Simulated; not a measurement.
# F2H2OSi: molecular dynamics, part 2 of 2

Aim: follow the molecule's vibrations and see whether its bonds hold. The start is relaxed first. Runs: 166 steps of 0.5 fs under a Nosé-Hoover thermostat at 2000 K; 166 steps of 0.5 fs at constant energy, with velocities drawn for 500 K; 166 steps of 1 fs at constant energy, with velocities drawn for 1000 K. SMILES of the start: O[SiH](F)F.

RKS BHLYP-D4/STO-3G.

### Step 9. The trajectory

The trajectory, every 9 steps (energies from step 0):

| time (fs) | T (K) | potential energy change (meV/atom) | total energy change (meV/atom) |
| --- | --- | --- | --- |
| 0.0 | 500 | 0.0 | 0.00 |
| 4.5 | 660 | -14.1 | -0.36 |
| 9.0 | 724 | -19.7 | -0.42 |
| 13.5 | 766 | -23.2 | -0.21 |
| 18.0 | 913 | -35.8 | -0.16 |
| 22.5 | 1199 | -60.7 | -0.44 |
| 27.0 | 1045 | -47.4 | -0.42 |
| 31.5 | 653 | -13.2 | 0.02 |
| 36.0 | 898 | -34.4 | -0.11 |
| 40.5 | 1028 | -45.8 | -0.27 |
| 45.0 | 728 | -19.7 | -0.05 |
| 49.5 | 394 | 9.3 | 0.13 |
| 54.0 | 499 | -0.1 | -0.18 |
| 58.5 | 777 | -24.3 | -0.39 |
| 63.0 | 767 | -23.4 | -0.35 |
| 67.5 | 384 | 9.8 | -0.14 |
| 72.0 | 596 | -8.7 | -0.49 |
| 76.5 | 934 | -38.0 | -0.56 |
| 81.0 | 847 | -30.0 | -0.11 |
| 83.0 | 1060 | -48.5 | -0.24 |

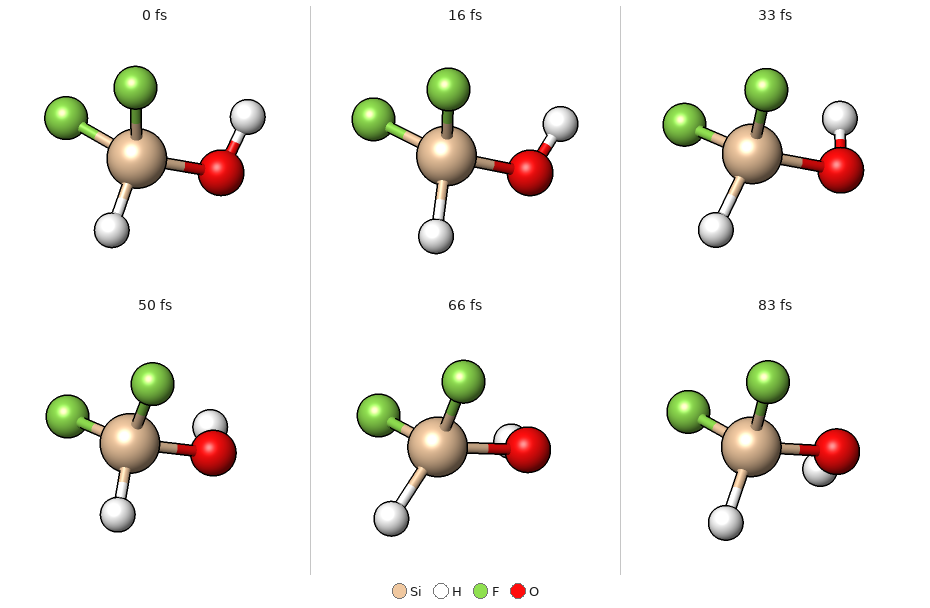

Six frames of the run, seen from a chosen angle. Sticks join atoms within a bonding distance in each frame.

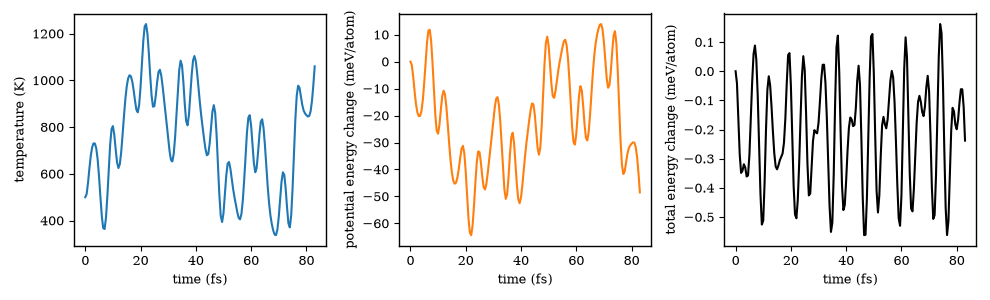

Time series of the run, each on its own scale.

### Step 10. Snapshots as a file

Extended XYZ, with forces in eV/Å:

```xyz
6
time_fs=10.5 T=768 dE=-0.1407
Si    0.010   -0.130    0.036    0.962    3.226   -0.202
H     0.137   -0.259    1.424   -0.075    0.345    1.005
F     1.442    0.194   -0.617    0.723   -0.861   -0.260
F    -0.687    1.241   -0.522   -0.574   -0.751    0.543
O    -0.768   -1.472   -0.335   -1.141   -1.525    0.920
H    -0.673   -1.768   -1.246    0.105   -0.434   -2.006
6
time_fs=21.0 T=1169 dE=-0.3484
Si    0.044   -0.059    0.030   -1.132   -1.385    1.097
H     0.170   -0.182    1.513   -0.227    0.448   -1.405
F     1.515    0.126   -0.603    0.034   -0.246   -0.264
F    -0.782    1.245   -0.508    0.218   -0.608    0.311
O    -0.790   -1.534   -0.358    1.018    1.525    0.768
H    -0.887   -1.625   -1.346    0.089    0.266   -0.506
6
time_fs=31.0 T=660 dE=-0.0829
Si    0.047   -0.019    0.021    0.328   -0.731    2.877
H     0.101    0.202    1.557    0.133   -0.778   -2.423
F     1.581    0.046   -0.600   -1.485   -0.022    0.272
F    -0.865    1.217   -0.481    0.182   -0.005   -0.642
O    -0.764   -1.523   -0.379    0.798    2.466   -1.282
H    -1.003   -1.271   -1.361    0.043   -0.930    1.198
6
time_fs=41.5 T=900 dE=-0.2080
Si    0.055   -0.007    0.024    0.946    1.448    1.897
H     0.214    0.141    1.524   -0.287   -0.439   -1.814
F     1.577   -0.038   -0.585   -1.000    0.448    0.009
F    -0.938    1.182   -0.482    0.735   -0.019   -0.215
O    -0.677   -1.397   -0.405   -1.520   -1.770   -1.321
H    -1.254   -1.323   -1.255    1.127    0.332    1.443
6
time_fs=52.0 T=651 dE=-0.0806
Si    0.082    0.035    0.040   -1.100   -0.631    0.917
H     0.243   -0.117    1.445   -0.067    0.787    0.510
F     1.528   -0.097   -0.574    1.497    0.965   -0.915
F    -0.972    1.149   -0.496    0.805    0.416    0.152
O    -0.622   -1.357   -0.438    0.013   -1.722    0.347
H    -1.346   -1.133   -1.049   -1.148    0.185   -1.012
6
time_fs=62.0 T=625 dE=-0.0643
Si    0.082    0.058    0.091   -0.707   -2.429   -3.542
H     0.179    0.218    1.424    0.324    0.276    2.802
F     1.537   -0.105   -0.600    0.007    0.901    0.182
F    -0.965    1.138   -0.505    0.453    0.480   -0.158
O    -0.630   -1.400   -0.493    1.671    0.451    1.642
H    -1.434   -1.044   -0.913   -1.748    0.320   -0.927
6
time_fs=72.5 T=537 dE=-0.0213
Si    0.062    0.023    0.122    0.160   -0.252   -3.866
H     0.206    0.493    1.417    0.253   -0.395    1.806
F     1.550   -0.068   -0.620   -1.442    0.393    0.950
F    -0.932    1.149   -0.523    0.503   -0.104   -0.103
O    -0.642   -1.405   -0.511   -0.515    0.270    0.748
H    -1.608   -1.186   -0.770    1.040    0.088    0.466
6
time_fs=83.0 T=1060 dE=-0.2910
Si    0.054   -0.013    0.081    0.433    0.697    1.477
H     0.263    0.059    1.565   -0.486    0.109   -1.382
F     1.500   -0.006   -0.598    0.558    0.258   -0.289
F    -0.872    1.161   -0.542    0.247    0.219    0.369
O    -0.640   -1.401   -0.472   -2.557   -0.716   -0.053
H    -1.661   -1.203   -0.453    1.804   -0.567   -0.122
```

Reading of run 2. The temperature starts at 500 K and averages 658 K in the second half, where it ranges from 338 to 1060 K; the start was no minimum (force components up to 3.2 eV/Å), and the potential energy that it sheds (14 meV/atom) turns into motion, which in so few atoms is no thermal temperature. The total energy strays from its start by at most 0.56 meV/atom, 0.9 % of the mean kinetic energy, so a step of 0.5 fs is short enough over this time. The bonding pattern survives the run.

### Step 11. Run 3

166 steps of 1 fs at constant energy, with velocities drawn for 1000 K, starting from the last frame of an earlier run, with new velocities.

input.yaml

```yaml
crystal:
  periodic: [false, false, false]
  atoms:
    - { symbol: Si, position_ang: [0.054469, -0.01268, 0.081448] }
    - { symbol: H, position_ang: [0.263094, 0.059509, 1.564769] }
    - { symbol: F, position_ang: [1.50008, -0.006258, -0.597865] }
    - { symbol: F, position_ang: [-0.87241, 1.160969, -0.542407] }
    - { symbol: O, position_ang: [-0.640223, -1.401107, -0.472411] }
    - { symbol: H, position_ang: [-1.661289, -1.202804, -0.45345] }
basis:
  gaussian: { orbitals: STO-3G }
hamiltonian:
  xc: { name: BHLYP }
  dispersion: d4
md:
  timestep: 1.0
  n_steps: 166
  ensemble: nve
  temperature: 1000.0
  initial_velocities: maxwell_boltzmann
  seed: 691497
```

Command:

```
> dft run input.yaml --threads 1 --pin off --max-ram 2048MiB --backend cpu --events-out ev --progress --plain --runs-dir out
```

What it wrote, shortened:

```text
Warning: RAYON_NUM_THREADS=1 ignored (pool sized by the plan → 1); use --threads N
[...]
Functional definition: BHLYP
[...]
373 factors; integrals over basis functions are off by at most 6.9e-6 eV
[...]
mean field -15190.88560512 eV, -558.2547492361 hartree, gradient 1.6e-5 eV, S^2 0.000000; 0 other end points of the search recorded, 0 dependent functions left out
[...]
reference -15190.88569360 eV, -558.2547524876 hartree; 21, 21 occupied and 5, 5 virtual orbitals, 373 factors
md step     0: t =     0.00 fs  T =  1000.0 K  F+E_penalty+E_count = -15190.99222101 eV  E_kin = 0.517040 eV  conserved = -15190.47518101 eV  (21 SCF iters)
[...]
md step    20: t =    20.00 fs  T =   511.2 K  F+E_penalty+E_count = -15190.74050290 eV  E_kin = 0.264285 eV  conserved = -15190.47621749 eV  (26 SCF iters, 3 dispersion substeps)
[...]
md step    40: t =    40.00 fs  T =   810.1 K  F+E_penalty+E_count = -15190.89737026 eV  E_kin = 0.418840 eV  conserved = -15190.47853048 eV  (26 SCF iters, 3 dispersion substeps)
[...]
md step    60: t =    60.00 fs  T =   904.0 K  F+E_penalty+E_count = -15190.94658312 eV  E_kin = 0.467385 eV  conserved = -15190.47919840 eV  (26 SCF iters, 3 dispersion substeps)
[...]
md step    80: t =    80.00 fs  T =   575.2 K  F+E_penalty+E_count = -15190.77633590 eV  E_kin = 0.297379 eV  conserved = -15190.47895670 eV  (25 SCF iters, 3 dispersion substeps)
md step    81: t =    81.00 fs  T =   483.2 K  F+E_penalty+E_count = -15190.72671408 eV  E_kin = 0.249837 eV  conserved = -15190.47687698 eV  (25 SCF iters, 3 dispersion substeps)
```

### Step 12. More of the same log: dynamics from the last frame of an earlier run

Output, continued, shortened:

```text
md step    82: t =    82.00 fs  T =   399.6 K  F+E_penalty+E_count = -15190.68228295 eV  E_kin = 0.206624 eV  conserved = -15190.47565874 eV  (26 SCF iters, 3 dispersion substeps)
[...]
md step   103: t =   103.00 fs  T =   645.7 K  F+E_penalty+E_count = -15190.80870093 eV  E_kin = 0.333848 eV  conserved = -15190.47485326 eV  (26 SCF iters, 3 dispersion substeps)
[...]
md step   124: t =   124.00 fs  T =   536.0 K  F+E_penalty+E_count = -15190.75187812 eV  E_kin = 0.277149 eV  conserved = -15190.47472869 eV  (26 SCF iters, 3 dispersion substeps)
[...]
md step   145: t =   145.00 fs  T =   552.3 K  F+E_penalty+E_count = -15190.76551855 eV  E_kin = 0.285541 eV  conserved = -15190.47997787 eV  (25 SCF iters, 3 dispersion substeps)
[...]
md step   165: t =   165.00 fs  T =   863.5 K  F+E_penalty+E_count = -15190.92240777 eV  E_kin = 0.446440 eV  conserved = -15190.47596752 eV  (26 SCF iters, 3 dispersion substeps)
[...]
md step   166: t =   166.00 fs  T =   932.0 K  F+E_penalty+E_count = -15190.95956252 eV  E_kin = 0.481885 eV  conserved = -15190.47767754 eV  (21 SCF iters, 3 dispersion substeps)
Total energy: -15190.95964755 eV, -558.2574702453 hartree
Atom 0 at     0.021770    -0.052122     0.081481 Å, force     0.808618    -0.720678    -1.367357 eV/Å
Atom 1 at     0.100091     0.056291     1.460915 Å, force     0.016549    -0.136966     1.542885 eV/Å
Atom 2 at     1.482663     0.085464    -0.573210 Å, force     0.501246    -0.469775     0.080884 eV/Å
Atom 3 at    -0.704547     1.160213    -0.572449 Å, force    -1.477157     2.081771    -0.755467 eV/Å
Atom 4 at    -0.816816    -1.385937    -0.502956 Å, force     0.610940    -0.569835     1.193077 eV/Å
Atom 5 at    -0.619882    -2.055903     0.235838 Å, force    -0.460197    -0.184517    -0.694022 eV/Å
Dipole moment:     0.049765    -0.199280     0.447007 e Å
```

Wall time 2.9 min (1 thread of Arm Neoverse V1, shared host); peak memory 0.082 GiB.

### Step 13. What the atoms did

The trajectory, every 7 steps (energies from step 0):

| time (fs) | T (K) | potential energy change (meV/atom) | total energy change (meV/atom) |
| --- | --- | --- | --- |
| 0.0 | 1000 | 0.0 | 0.00 |
| 7.0 | 618 | 32.8 | -0.18 |
| 14.0 | 533 | 39.5 | -0.73 |
| 21.0 | 552 | 38.4 | -0.27 |
| 28.0 | 517 | 41.1 | -0.52 |
| 35.0 | 609 | 33.0 | -0.73 |
| 42.0 | 804 | 16.7 | -0.13 |
| 49.0 | 756 | 21.1 | 0.12 |
| 56.0 | 780 | 18.6 | -0.42 |
| 63.0 | 888 | 9.1 | -0.56 |
| 70.0 | 515 | 41.8 | 0.00 |
| 77.0 | 704 | 24.7 | -0.77 |
| 84.0 | 324 | 57.6 | -0.61 |
| 91.0 | 632 | 31.5 | -0.16 |
| 98.0 | 545 | 39.3 | 0.12 |
| 105.0 | 792 | 17.4 | -0.48 |
| 112.0 | 1014 | -1.6 | -0.37 |
| 119.0 | 799 | 17.2 | -0.11 |
| 126.0 | 679 | 26.9 | -0.71 |
| 133.0 | 711 | 24.1 | -0.81 |
| 140.0 | 194 | 69.5 | 0.07 |
| 147.0 | 563 | 37.6 | -0.05 |
| 154.0 | 777 | 18.7 | -0.49 |
| 161.0 | 734 | 22.7 | -0.20 |
| 166.0 | 932 | 5.4 | -0.42 |

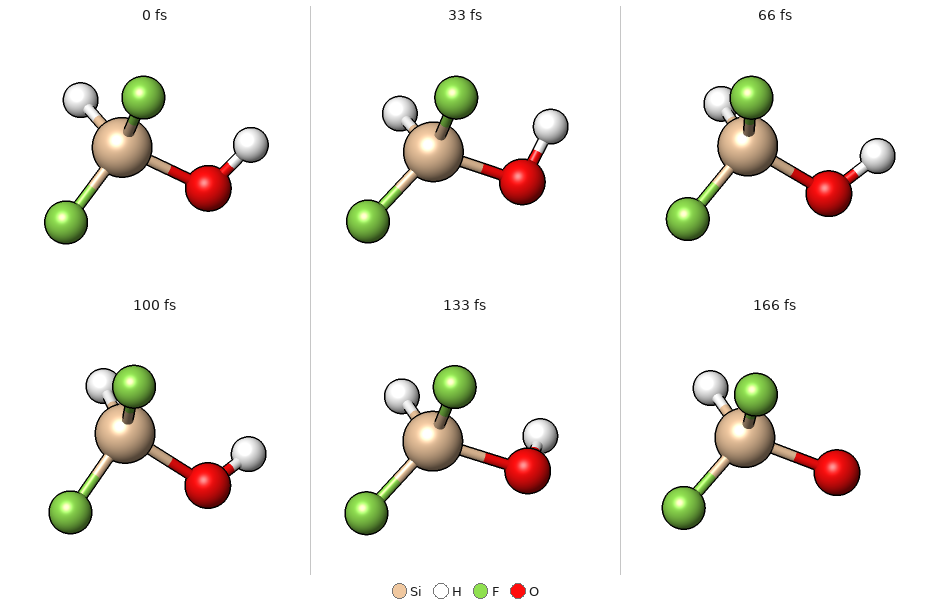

The system at six times, viewed from a free direction. Sticks join atoms within a bonding distance in each frame.

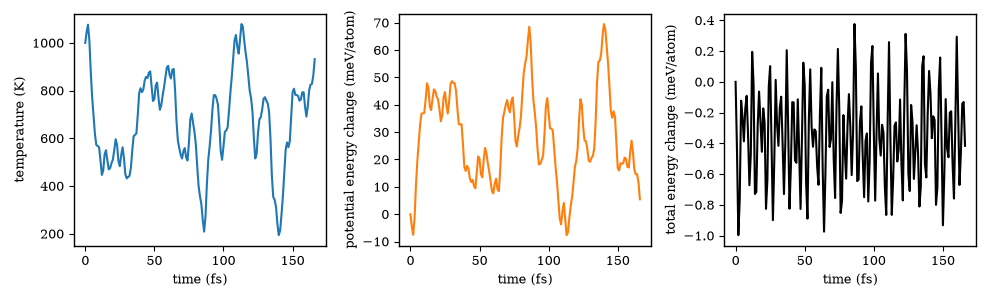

Time series of the run, each on its own scale.

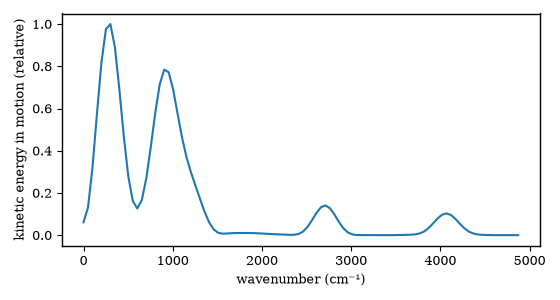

Power spectrum of the mass-weighted velocities; a run of 166 fs resolves no finer than about 400 cm⁻¹.

Maxima of the velocity power spectrum (cm⁻¹, relative height; resolution about 400 cm⁻¹): 300 (100), 900 (78), 2710 (14), 4070 (10).

### Step 14. Snapshots as a file

Positions (Å) and forces (eV/Å):

```xyz
6
time_fs=21.0 T=552 dE=0.2302
Si    0.126   -0.030    0.068   -3.548    0.742   -1.155
H     0.106    0.189    1.484    0.432   -0.257    0.216
F     1.604    0.046   -0.565   -0.094   -0.169   -0.093
F    -0.941    1.102   -0.551    1.673   -0.298    0.541
O    -0.797   -1.369   -0.493    3.119   -0.459   -0.214
H    -1.688   -1.224   -0.131   -1.583    0.441    0.705
6
time_fs=42.0 T=804 dE=0.1004
Si    0.054   -0.024    0.000    0.049   -2.066    0.570
H     0.209    0.026    1.389   -0.124    0.227    1.196
F     1.572    0.077   -0.543   -0.394   -0.260   -0.629
F    -0.840    1.153   -0.520   -0.817    1.733   -0.769
O    -0.757   -1.450   -0.431   -0.284   -0.313   -0.150
H    -1.731   -1.467   -0.102    1.571    0.679   -0.219
6
time_fs=62.0 T=851 dE=0.0778
Si   -0.015   -0.057    0.060    0.267    1.239    0.471
H     0.004   -0.056    1.567   -0.002    0.307   -1.566
F     1.467    0.057   -0.606   -0.387   -0.227    0.415
F    -0.748    1.324   -0.553    0.430   -1.888    0.826
O    -0.616   -1.563   -0.432    1.356    0.847   -0.547
H    -1.554   -1.537   -0.161   -1.665   -0.278    0.401
6
time_fs=83.0 T=358 dE=0.3304
Si   -0.067   -0.022    0.087    1.232    0.450    0.508
H    -0.104    0.349    1.485    0.103   -1.008    0.151
F     1.351   -0.011   -0.629    1.684    0.109    0.066
F    -0.669    1.299   -0.529   -1.574    1.032   -1.099
O    -0.484   -1.530   -0.479   -2.816   -0.488    1.067
H    -1.429   -1.716   -0.097    1.371   -0.095   -0.693
6
time_fs=104.0 T=715 dE=0.1452
Si   -0.018   -0.011    0.096    0.477   -0.415   -2.933
H     0.050   -0.191    1.472   -0.071    0.777    1.542
F     1.469   -0.043   -0.603   -0.751    0.542    0.589
F    -0.792    1.310   -0.565    0.694   -1.395    1.084
O    -0.581   -1.482   -0.491    0.307    0.556   -0.974
H    -1.298   -1.854    0.071   -0.655   -0.067    0.693
6
time_fs=124.0 T=536 dE=0.2403
Si    0.073   -0.006   -0.009   -2.067   -1.480    3.594
H     0.038    0.289    1.462    0.457   -0.875   -1.140
F     1.567    0.010   -0.516    0.961   -0.029   -0.850
F    -0.852    1.157   -0.507   -0.609    1.762   -1.519
O    -0.782   -1.403   -0.493    0.196   -0.379    0.725
H    -1.340   -1.798    0.277    1.061    1.001   -0.810
6
time_fs=145.0 T=552 dE=0.2267
Si    0.083   -0.073    0.037   -0.082    1.851   -0.262
H     0.248   -0.146    1.486   -0.303    0.355   -0.462
F     1.644    0.073   -0.529   -1.895   -0.293    0.059
F    -0.890    1.161   -0.574    1.867   -0.997    0.993
O    -0.868   -1.339   -0.482    0.588   -0.432   -0.989
H    -1.207   -1.800    0.320   -0.174   -0.484    0.661
6
time_fs=166.0 T=932 dE=0.0327
Si    0.022   -0.052    0.082    0.809   -0.721   -1.367
H     0.100    0.056    1.461    0.017   -0.137    1.543
F     1.483    0.086   -0.573    0.501   -0.470    0.081
F    -0.705    1.160   -0.572   -1.477    2.082   -0.755
O    -0.817   -1.386   -0.503    0.611   -0.570    1.193
H    -0.620   -2.056    0.236   -0.460   -0.184   -0.694
```

Reading of run 3. The temperature starts at 1000 K and averages 671 K in the second half, where it ranges from 194 to 1079 K. The total energy strays from its start by at most 1.00 meV/atom, 1.7 % of the mean kinetic energy, so a step of 1 fs is short enough over this time. No bond forms or breaks.

### Step 15. Outcome

The summary covers parts 1 to 2.

| quantity | value |
| --- | --- |
| relaxation of the start | 12 moves, 0.060 eV lower |
| run 1: length | 166 steps of 0.5 fs |
| run 1: temperature, first and last step | 2000 and 1502 K |
| run 1: temperature, second half | mean 1278 K, from 787 to 2017 K |
| run 1: potential energy, second half | +82 meV/atom from this run's first step |
| run 1: largest change of the conserved energy | 0.90 meV/atom |
| run 1: bonds formed or broken | 0 |
| run 2: length | 166 steps of 0.5 fs |
| run 2: temperature, first and last step | 500 and 1060 K |
| run 2: temperature, second half | mean 658 K, from 338 to 1060 K |
| run 2: potential energy, second half | -14 meV/atom from this run's first step |
| run 2: largest change of the total energy | 0.56 meV/atom |
| run 2: bonds formed or broken | 0 |
| run 3: length | 166 steps of 1 fs |
| run 3: temperature, first and last step | 1000 and 932 K |
| run 3: temperature, second half | mean 671 K, from 194 to 1079 K |
| run 3: potential energy, second half | +28 meV/atom from this run's first step |
| run 3: largest change of the total energy | 1.00 meV/atom |
| run 3: bonds formed or broken | 0 |

What this shows: Mean temperatures of the second halves: 1278 K, 658 K, 671 K. No bond formed or broke in any run. A run of 166 fs with 6 atoms shows the motion but fixes no equilibrium value. The nuclei move classically, without zero-point motion, which matters most for hydrogen. The basis is very small, so the numbers are rough.
